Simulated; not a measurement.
# Molecular dynamics, with input and output: BSiH7O (part 1 of 3)

System: BSiH7O.
Method: RKS PBE0-D4/6-31G*.

It belongs to a series of runs on one base structure; here: dynamics from the highest image of the converged band. Figures and captions count atoms from 1; the log counts them from 0 in places.

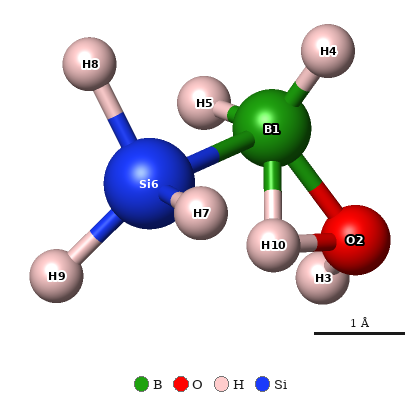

Figure 1. The structure as given in the input (ball-and-stick view, seen at a tilt; atoms are numbered from 1 in the order of the input). Bond lengths as drawn: B–H 1.20 to 1.39 Å, B–O 1.59 Å, B–Si 2.17 Å, H–O 0.97 to 1.25 Å and H–Si 1.49 Å.

The input:
```yaml
crystal:
  periodic: [false, false, false]
  atoms:
    - { symbol: B, position_ang: [0.1693, 0.230074, 0.332034] }
    - { symbol: O, position_ang: [-0.16952, -0.549982, 1.673877] }
    - { symbol: H, position_ang: [-1.097433, -0.823822, 1.618754] }
    - { symbol: H, position_ang: [1.326121, 0.10945, 0.045799] }
    - { symbol: H, position_ang: [-0.672185, 0.099154, -0.515709] }
    - { symbol: Si, position_ang: [0.055337, 2.357644, 0.759396] }
    - { symbol: H, position_ang: [1.049898, 2.938231, 1.706906] }
    - { symbol: H, position_ang: [0.421361, 2.756353, -0.627252] }
    - { symbol: H, position_ang: [-1.280512, 2.943926, 1.082017] }
    - { symbol: H, position_ang: [-0.190067, 0.693674, 1.596877] }
basis:
  gaussian: { orbitals: "6-31G*" }
hamiltonian:
  xc: pbe0
  dispersion: d4
md:
  timestep: 0.5
  n_steps: 200
  ensemble: nve
  temperature: 100.0
  initial_velocities: maxwell_boltzmann
  seed: 7147
```

Launch command:
```bash
dft run input.yaml --threads 1 --pin off --max-ram 2048MiB --backend cpu --events-out ev --progress --plain --runs-dir out
```

Output:
```
Engine: dft, aarch64-unknown-linux-gnu
Functional definition: PBE0
  parameter a = 0.25
  parameter kappa = 0.804
  parameter beta = 0.06672455060314922
  exchange = (1 - a)*pbe_x(kappa = kappa, mu = beta*pi^2/3) + a*exact_x
  correlation = pbe_c(beta = beta)
711 factors; integrals over basis functions are off by at most 6.7e-4 eV
mean field evaluation 1: about -10703.3450 eV, gradient 3.5e1 eV
mean field evaluation 2: about -10700.8085 eV, gradient 5.2e1 eV
mean field evaluation 4: about -10705.7489 eV, gradient 1.3e0 eV
mean field evaluation 8: about -10705.7708 eV, gradient 8.5e-3 eV
mean field -10705.77077143 eV, -393.4298192179 hartree, gradient 2.0e-5 eV, S^2 0.000000; 0 other end points of the search recorded, 0 dependent functions left out
the calculation of the forces begins
reference -10705.77079540 eV, -393.4298200990 hartree; 17, 17 occupied and 46, 46 virtual orbitals, 711 factors
md step     0: t =     0.00 fs  T =   100.0 K  F+E_penalty+E_count = -10705.89281687 eV  E_kin = 0.103408 eV  conserved = -10705.78940887 eV  (23 SCF iters)
these checks for a lower state are left out or cut short: starts, cluster_reference, orbital_swaps, neighbouring_geometries, increment
711 factors; integrals over basis functions are off by at most 6.6e-4 eV
mean field evaluation 16: about -10705.7523 eV, gradient 3.8e-1 eV
mean field -10705.76931431 eV, -393.4297656698 hartree, gradient 1.9e-5 eV, S^2 0.000000; 0 other end points of the search recorded, 0 dependent functions left out
the calculation of the forces begins
reference -10705.76933828 eV, -393.4297665508 hartree; 17, 17 occupied and 46, 46 virtual orbitals, 711 factors
md step     1: t =     0.50 fs  T =    98.6 K  F+E_penalty+E_count = -10705.89135259 eV  E_kin = 0.101956 eV  conserved = -10705.78939681 eV  (23 SCF iters)
[... from here on the SCF iterations and repeated set-up lines of each step are left out, up to the last step ...]
md step     2: t =     1.00 fs  T =    94.5 K  F+E_penalty+E_count = -10705.88706363 eV  E_kin = 0.097710 eV  conserved = -10705.78935390 eV  (23 SCF iters)
md step     3: t =     1.50 fs  T =    88.3 K  F+E_penalty+E_count = -10705.88063976 eV  E_kin = 0.091352 eV  conserved = -10705.78928823 eV  (22 SCF iters)
md step     4: t =     2.00 fs  T =    81.1 K  F+E_penalty+E_count = -10705.87312347 eV  E_kin = 0.083909 eV  conserved = -10705.78921418 eV  (23 SCF iters)
md step     5: t =     2.50 fs  T =    74.0 K  F+E_penalty+E_count = -10705.86568191 eV  E_kin = 0.076532 eV  conserved = -10705.78914964 eV  (22 SCF iters)
md step     6: t =     3.00 fs  T =    67.9 K  F+E_penalty+E_count = -10705.85933398 eV  E_kin = 0.070225 eV  conserved = -10705.78910899 eV  (22 SCF iters)
md step     7: t =     3.50 fs  T =    63.5 K  F+E_penalty+E_count = -10705.85472090 eV  E_kin = 0.065621 eV  conserved = -10705.78909990 eV  (23 SCF iters)
md step     8: t =     4.00 fs  T =    60.8 K  F+E_penalty+E_count = -10705.85198992 eV  E_kin = 0.062870 eV  conserved = -10705.78911981 eV  (22 SCF iters)
md step     9: t =     4.50 fs  T =    59.6 K  F+E_penalty+E_count = -10705.85083190 eV  E_kin = 0.061674 eV  conserved = -10705.78915783 eV  (22 SCF iters)
md step    10: t =     5.00 fs  T =    59.4 K  F+E_penalty+E_count = -10705.85064975 eV  E_kin = 0.061451 eV  conserved = -10705.78919875 eV  (22 SCF iters)
md step    11: t =     5.50 fs  T =    59.5 K  F+E_penalty+E_count = -10705.85079463 eV  E_kin = 0.061567 eV  conserved = -10705.78922805 eV  (22 SCF iters)
md step    12: t =     6.00 fs  T =    59.5 K  F+E_penalty+E_count = -10705.85079189 eV  E_kin = 0.061556 eV  conserved = -10705.78923619 eV  (22 SCF iters)
md step    13: t =     6.50 fs  T =    59.3 K  F+E_penalty+E_count = -10705.85049639 eV  E_kin = 0.061277 eV  conserved = -10705.78921953 eV  (22 SCF iters)
md step    14: t =     7.00 fs  T =    59.0 K  F+E_penalty+E_count = -10705.85015445 eV  E_kin = 0.060975 eV  conserved = -10705.78917990 eV  (22 SCF iters)
md step    15: t =     7.50 fs  T =    59.2 K  F+E_penalty+E_count = -10705.85037961 eV  E_kin = 0.061257 eV  conserved = -10705.78912285 eV  (22 SCF iters)
md step    16: t =     8.00 fs  T =    60.9 K  F+E_penalty+E_count = -10705.85206900 eV  E_kin = 0.063013 eV  conserved = -10705.78905558 eV  (23 SCF iters)
md step    17: t =     8.50 fs  T =    65.1 K  F+E_penalty+E_count = -10705.85629108 eV  E_kin = 0.067306 eV  conserved = -10705.78898537 eV  (22 SCF iters)
md step    18: t =     9.00 fs  T =    72.8 K  F+E_penalty+E_count = -10705.86416970 eV  E_kin = 0.075251 eV  conserved = -10705.78891883 eV  (23 SCF iters)
md step    19: t =     9.50 fs  T =    85.0 K  F+E_penalty+E_count = -10705.87677989 eV  E_kin = 0.087919 eV  conserved = -10705.78886121 eV  (22 SCF iters)
md step    20: t =    10.00 fs  T =   102.7 K  F+E_penalty+E_count = -10705.89506459 eV  E_kin = 0.106248 eV  conserved = -10705.78881671 eV  (25 SCF iters)
md step    21: t =    10.50 fs  T =   126.7 K  F+E_penalty+E_count = -10705.91977360 eV  E_kin = 0.130985 eV  conserved = -10705.78878862 eV  (24 SCF iters)
md step    22: t =    11.00 fs  T =   157.3 K  F+E_penalty+E_count = -10705.95142131 eV  E_kin = 0.162641 eV  conserved = -10705.78877995 eV  (24 SCF iters)
md step    23: t =    11.50 fs  T =   194.8 K  F+E_penalty+E_count = -10705.99025212 eV  E_kin = 0.201457 eV  conserved = -10705.78879518 eV  (24 SCF iters)
md step    24: t =    12.00 fs  T =   239.2 K  F+E_penalty+E_count = -10706.03619073 eV  E_kin = 0.247349 eV  conserved = -10705.78884218 eV  (24 SCF iters, 3 dispersion substeps)
md step    25: t =    12.50 fs  T =   289.9 K  F+E_penalty+E_count = -10706.08874453 eV  E_kin = 0.299809 eV  conserved = -10705.78893567 eV  (24 SCF iters, 3 dispersion substeps)
md step    26: t =    13.00 fs  T =   345.9 K  F+E_penalty+E_count = -10706.14681803 eV  E_kin = 0.357720 eV  conserved = -10705.78909803 eV  (24 SCF iters, 3 dispersion substeps)
md step    27: t =    13.50 fs  T =   405.3 K  F+E_penalty+E_count = -10706.20841928 eV  E_kin = 0.419062 eV  conserved = -10705.78935767 eV  (24 SCF iters, 3 dispersion substeps)
md step    28: t =    14.00 fs  T =   464.7 K  F+E_penalty+E_count = -10706.27028899 eV  E_kin = 0.480548 eV  conserved = -10705.78974073 eV  (24 SCF iters, 3 dispersion substeps)
md step    29: t =    14.50 fs  T =   519.6 K  F+E_penalty+E_count = -10706.32758966 eV  E_kin = 0.537340 eV  conserved = -10705.79024954 eV  (24 SCF iters, 3 dispersion substeps)
md step    30: t =    15.00 fs  T =   563.9 K  F+E_penalty+E_count = -10706.37396902 eV  E_kin = 0.583140 eV  conserved = -10705.79082928 eV  (24 SCF iters, 3 dispersion substeps)
md step    31: t =    15.50 fs  T =   591.0 K  F+E_penalty+E_count = -10706.40247617 eV  E_kin = 0.611139 eV  conserved = -10705.79133750 eV  (24 SCF iters, 3 dispersion substeps)
md step    32: t =    16.00 fs  T =   595.9 K  F+E_penalty+E_count = -10706.40774845 eV  E_kin = 0.616206 eV  conserved = -10705.79154218 eV  (24 SCF iters, 3 dispersion substeps)
md step    33: t =    16.50 fs  T =   578.5 K  F+E_penalty+E_count = -10706.38939636 eV  E_kin = 0.598201 eV  conserved = -10705.79119582 eV  (24 SCF iters, 3 dispersion substeps)
md step    34: t =    17.00 fs  T =   546.5 K  F+E_penalty+E_count = -10706.35536477 eV  E_kin = 0.565147 eV  conserved = -10705.79021819 eV  (24 SCF iters, 3 dispersion substeps)
md step    35: t =    17.50 fs  T =   516.1 K  F+E_penalty+E_count = -10706.32260353 eV  E_kin = 0.533708 eV  conserved = -10705.78889510 eV  (24 SCF iters, 3 dispersion substeps)
md step    36: t =    18.00 fs  T =   507.2 K  F+E_penalty+E_count = -10706.31234795 eV  E_kin = 0.524471 eV  conserved = -10705.78787699 eV  (24 SCF iters, 3 dispersion substeps)
md step    37: t =    18.50 fs  T =   534.3 K  F+E_penalty+E_count = -10706.34036890 eV  E_kin = 0.552555 eV  conserved = -10705.78781411 eV  (24 SCF iters, 3 dispersion substeps)
md step    38: t =    19.00 fs  T =   598.3 K  F+E_penalty+E_count = -10706.40757810 eV  E_kin = 0.618730 eV  conserved = -10705.78884775 eV  (24 SCF iters, 3 dispersion substeps)
md step    39: t =    19.50 fs  T =   684.3 K  F+E_penalty+E_count = -10706.49812646 eV  E_kin = 0.707662 eV  conserved = -10705.79046477 eV  (24 SCF iters, 3 dispersion substeps)
md step    40: t =    20.00 fs  T =   768.9 K  F+E_penalty+E_count = -10706.58698341 eV  E_kin = 0.795100 eV  conserved = -10705.79188353 eV  (24 SCF iters, 3 dispersion substeps)
md step    41: t =    20.50 fs  T =   830.7 K  F+E_penalty+E_count = -10706.65160654 eV  E_kin = 0.859046 eV  conserved = -10705.79256050 eV  (23 SCF iters, 3 dispersion substeps)
md step    42: t =    21.00 fs  T =   858.8 K  F+E_penalty+E_count = -10706.68041548 eV  E_kin = 0.888025 eV  conserved = -10705.79239035 eV  (23 SCF iters, 3 dispersion substeps)
md step    43: t =    21.50 fs  T =   854.1 K  F+E_penalty+E_count = -10706.67483421 eV  E_kin = 0.883232 eV  conserved = -10705.79160185 eV  (24 SCF iters, 3 dispersion substeps)
md step    44: t =    22.00 fs  T =   827.4 K  F+E_penalty+E_count = -10706.64615380 eV  E_kin = 0.855602 eV  conserved = -10705.79055138 eV  (24 SCF iters, 3 dispersion substeps)
md step    45: t =    22.50 fs  T =   793.6 K  F+E_penalty+E_count = -10706.61018274 eV  E_kin = 0.820616 eV  conserved = -10705.78956668 eV  (24 SCF iters, 3 dispersion substeps)
md step    46: t =    23.00 fs  T =   767.1 K  F+E_penalty+E_count = -10706.58212489 eV  E_kin = 0.793258 eV  conserved = -10705.78886687 eV  (24 SCF iters, 3 dispersion substeps)
md step    47: t =    23.50 fs  T =   758.6 K  F+E_penalty+E_count = -10706.57303156 eV  E_kin = 0.784495 eV  conserved = -10705.78853644 eV  (24 SCF iters, 3 dispersion substeps)
md step    48: t =    24.00 fs  T =   773.4 K  F+E_penalty+E_count = -10706.58829061 eV  E_kin = 0.799745 eV  conserved = -10705.78854582 eV  (24 SCF iters, 3 dispersion substeps)
md step    49: t =    24.50 fs  T =   811.5 K  F+E_penalty+E_count = -10706.62791256 eV  E_kin = 0.839112 eV  conserved = -10705.78880099 eV  (25 SCF iters, 3 dispersion substeps)
md step    50: t =    25.00 fs  T =   869.2 K  F+E_penalty+E_count = -10706.68797360 eV  E_kin = 0.898777 eV  conserved = -10705.78919708 eV  (23 SCF iters, 3 dispersion substeps)
md step    51: t =    25.50 fs  T =   940.3 K  F+E_penalty+E_count = -10706.76197927 eV  E_kin = 0.972301 eV  conserved = -10705.78967818 eV  (24 SCF iters, 3 dispersion substeps)
md step    52: t =    26.00 fs  T =  1016.2 K  F+E_penalty+E_count = -10706.84099781 eV  E_kin = 1.050858 eV  conserved = -10705.79014015 eV  (24 SCF iters, 3 dispersion substeps)
md step    53: t =    26.50 fs  T =  1089.5 K  F+E_penalty+E_count = -10706.91714557 eV  E_kin = 1.126611 eV  conserved = -10705.79053414 eV  (24 SCF iters, 3 dispersion substeps)
md step    54: t =    27.00 fs  T =  1153.7 K  F+E_penalty+E_count = -10706.98385355 eV  E_kin = 1.193049 eV  conserved = -10705.79080481 eV  (24 SCF iters, 3 dispersion substeps)
md step    55: t =    27.50 fs  T =  1204.4 K  F+E_penalty+E_count = -10707.03631413 eV  E_kin = 1.245425 eV  conserved = -10705.79088934 eV  (24 SCF iters, 3 dispersion substeps)
md step    56: t =    28.00 fs  T =  1239.7 K  F+E_penalty+E_count = -10707.07266711 eV  E_kin = 1.281920 eV  conserved = -10705.79074683 eV  (24 SCF iters, 3 dispersion substeps)
md step    57: t =    28.50 fs  T =  1261.3 K  F+E_penalty+E_count = -10707.09462487 eV  E_kin = 1.304241 eV  conserved = -10705.79038354 eV  (24 SCF iters, 3 dispersion substeps)
md step    58: t =    29.00 fs  T =  1274.0 K  F+E_penalty+E_count = -10707.10732916 eV  E_kin = 1.317455 eV  conserved = -10705.78987373 eV  (24 SCF iters, 3 dispersion substeps)
md step    59: t =    29.50 fs  T =  1285.0 K  F+E_penalty+E_count = -10707.11816817 eV  E_kin = 1.328807 eV  conserved = -10705.78936069 eV  (24 SCF iters, 3 dispersion substeps)
md step    60: t =    30.00 fs  T =  1301.2 K  F+E_penalty+E_count = -10707.13459530 eV  E_kin = 1.345582 eV  conserved = -10705.78901293 eV  (24 SCF iters, 3 dispersion substeps)
md step    61: t =    30.50 fs  T =  1327.4 K  F+E_penalty+E_count = -10707.16160169 eV  E_kin = 1.372650 eV  conserved = -10705.78895165 eV  (23 SCF iters, 3 dispersion substeps)
md step    62: t =    31.00 fs  T =  1364.2 K  F+E_penalty+E_count = -10707.19991361 eV  E_kin = 1.410727 eV  conserved = -10705.78918643 eV  (23 SCF iters, 3 dispersion substeps)
md step    63: t =    31.50 fs  T =  1408.2 K  F+E_penalty+E_count = -10707.24582716 eV  E_kin = 1.456217 eV  conserved = -10705.78960994 eV  (24 SCF iters, 3 dispersion substeps)
md step    64: t =    32.00 fs  T =  1453.2 K  F+E_penalty+E_count = -10707.29277321 eV  E_kin = 1.502719 eV  conserved = -10705.79005397 eV  (24 SCF iters, 3 dispersion substeps)
md step    65: t =    32.50 fs  T =  1492.6 K  F+E_penalty+E_count = -10707.33379485 eV  E_kin = 1.543422 eV  conserved = -10705.79037253 eV  (23 SCF iters, 3 dispersion substeps)
md step    66: t =    33.00 fs  T =  1521.4 K  F+E_penalty+E_count = -10707.36375586 eV  E_kin = 1.573263 eV  conserved = -10705.79049250 eV  (24 SCF iters, 3 dispersion substeps)
md step    67: t =    33.50 fs  T =  1537.7 K  F+E_penalty+E_count = -10707.38049982 eV  E_kin = 1.590080 eV  conserved = -10705.79041954 eV  (24 SCF iters, 3 dispersion substeps)
md step    68: t =    34.00 fs  T =  1542.1 K  F+E_penalty+E_count = -10707.38485045 eV  E_kin = 1.594642 eV  conserved = -10705.79020837 eV  (24 SCF iters, 3 dispersion substeps)
md step    69: t =    34.50 fs  T =  1537.5 K  F+E_penalty+E_count = -10707.37983843 eV  E_kin = 1.589909 eV  conserved = -10705.78992922 eV  (24 SCF iters, 3 dispersion substeps)
md step    70: t =    35.00 fs  T =  1527.9 K  F+E_penalty+E_count = -10707.36964867 eV  E_kin = 1.580004 eV  conserved = -10705.78964450 eV  (24 SCF iters, 3 dispersion substeps)
md step    71: t =    35.50 fs  T =  1517.5 K  F+E_penalty+E_count = -10707.35865211 eV  E_kin = 1.569254 eV  conserved = -10705.78939825 eV  (24 SCF iters, 3 dispersion substeps)
md step    72: t =    36.00 fs  T =  1510.0 K  F+E_penalty+E_count = -10707.35069532 eV  E_kin = 1.561479 eV  conserved = -10705.78921588 eV  (24 SCF iters, 3 dispersion substeps)
md step    73: t =    36.50 fs  T =  1508.2 K  F+E_penalty+E_count = -10707.34867364 eV  E_kin = 1.559566 eV  conserved = -10705.78910749 eV  (24 SCF iters, 3 dispersion substeps)
md step    74: t =    37.00 fs  T =  1513.7 K  F+E_penalty+E_count = -10707.35434352 eV  E_kin = 1.565271 eV  conserved = -10705.78907271 eV  (24 SCF iters, 3 dispersion substeps)
md step    75: t =    37.50 fs  T =  1527.2 K  F+E_penalty+E_count = -10707.36830859 eV  E_kin = 1.579204 eV  conserved = -10705.78910415 eV  (24 SCF iters, 3 dispersion substeps)
md step    76: t =    38.00 fs  T =  1548.2 K  F+E_penalty+E_count = -10707.39012510 eV  E_kin = 1.600935 eV  conserved = -10705.78918998 eV  (24 SCF iters, 3 dispersion substeps)
md step    77: t =    38.50 fs  T =  1575.5 K  F+E_penalty+E_count = -10707.41848696 eV  E_kin = 1.629171 eV  conserved = -10705.78931585 eV  (24 SCF iters, 3 dispersion substeps)
md step    78: t =    39.00 fs  T =  1607.2 K  F+E_penalty+E_count = -10707.45146000 eV  E_kin = 1.661995 eV  conserved = -10705.78946546 eV  (24 SCF iters, 3 dispersion substeps)
md step    79: t =    39.50 fs  T =  1641.2 K  F+E_penalty+E_count = -10707.48674191 eV  E_kin = 1.697118 eV  conserved = -10705.78962368 eV  (24 SCF iters, 3 dispersion substeps)
md step    80: t =    40.00 fs  T =  1675.0 K  F+E_penalty+E_count = -10707.52191049 eV  E_kin = 1.732132 eV  conserved = -10705.78977822 eV  (24 SCF iters, 3 dispersion substeps)
md step    81: t =    40.50 fs  T =  1706.5 K  F+E_penalty+E_count = -10707.55462356 eV  E_kin = 1.764701 eV  conserved = -10705.78992246 eV  (23 SCF iters, 3 dispersion substeps)
md step    82: t =    41.00 fs  T =  1733.6 K  F+E_penalty+E_count = -10707.58273773 eV  E_kin = 1.792684 eV  conserved = -10705.79005392 eV  (24 SCF iters, 3 dispersion substeps)
md step    83: t =    41.50 fs  T =  1754.4 K  F+E_penalty+E_count = -10707.60436554 eV  E_kin = 1.814196 eV  conserved = -10705.79016913 eV  (24 SCF iters, 3 dispersion substeps)
md step    84: t =    42.00 fs  T =  1767.5 K  F+E_penalty+E_count = -10707.61795725 eV  E_kin = 1.827704 eV  conserved = -10705.79025322 eV  (24 SCF iters, 3 dispersion substeps)
md step    85: t =    42.50 fs  T =  1771.9 K  F+E_penalty+E_count = -10707.62254174 eV  E_kin = 1.832267 eV  conserved = -10705.79027515 eV  (24 SCF iters, 3 dispersion substeps)
md step    86: t =    43.00 fs  T =  1767.7 K  F+E_penalty+E_count = -10707.61818363 eV  E_kin = 1.827987 eV  conserved = -10705.79019687 eV  (24 SCF iters, 3 dispersion substeps)
md step    87: t =    43.50 fs  T =  1756.6 K  F+E_penalty+E_count = -10707.60650027 eV  E_kin = 1.816498 eV  conserved = -10705.79000207 eV  (23 SCF iters, 3 dispersion substeps)
md step    88: t =    44.00 fs  T =  1741.7 K  F+E_penalty+E_count = -10707.59082702 eV  E_kin = 1.801100 eV  conserved = -10705.78972697 eV  (24 SCF iters, 3 dispersion substeps)
```

Timing: the PBE0-D4/6-31G* dynamics run behind this (10 atoms in its input) took 6.9 min (wall time) on one thread of Arm Neoverse V1, with a peak memory of 0.12 GiB. The host was shared, and the program was a development build.
